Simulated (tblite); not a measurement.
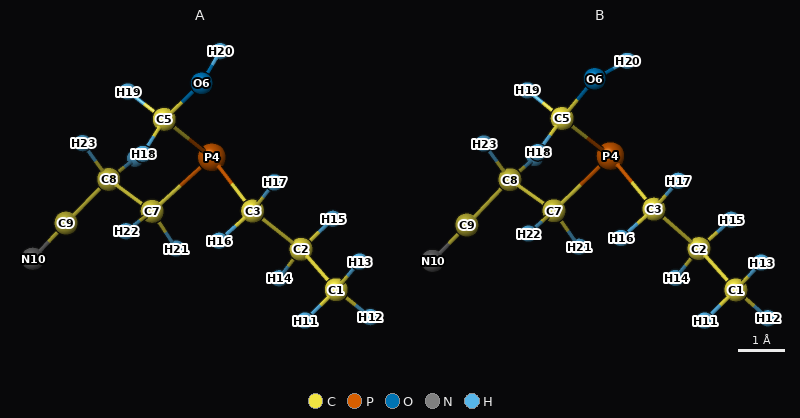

Two geometries of C7H14NOP, drawn at one scale. One is the start of a relaxation, the other its converged end. The picture is a ball-and-stick view, seen from a free direction.

Method: GFN2-xTB geometry optimisation, gas phase in tblite 0.8.0. 

### Which one is relaxed?

Structure A is the relaxed one. After 74 geometry steps the energy has fallen by 3.69 kcal/mol. The largest move after the best rigid fit is that of an H atom, 0.26 Å. By element the largest moves are H 0.26 Å, O 0.18 Å, P 0.07 Å, C 0.07 Å, N 0.05 Å. Some distances before and after: C–P 1.844 → 1.881 Å, C–C 1.476 → 1.440 Å, C–N 1.165 → 1.143 Å, C–P 1.873 → 1.859 Å. Among the angles between lasting bonds that change: O–C–H 106.7° → 111.1°, P–C–O 113.9° → 110.3°, C–O–H 105.9° → 109.0°. Groups turn about C–O by about 25°. Cost: 1.1 s on 1 thread of Arm Neoverse N1, on a shared host.
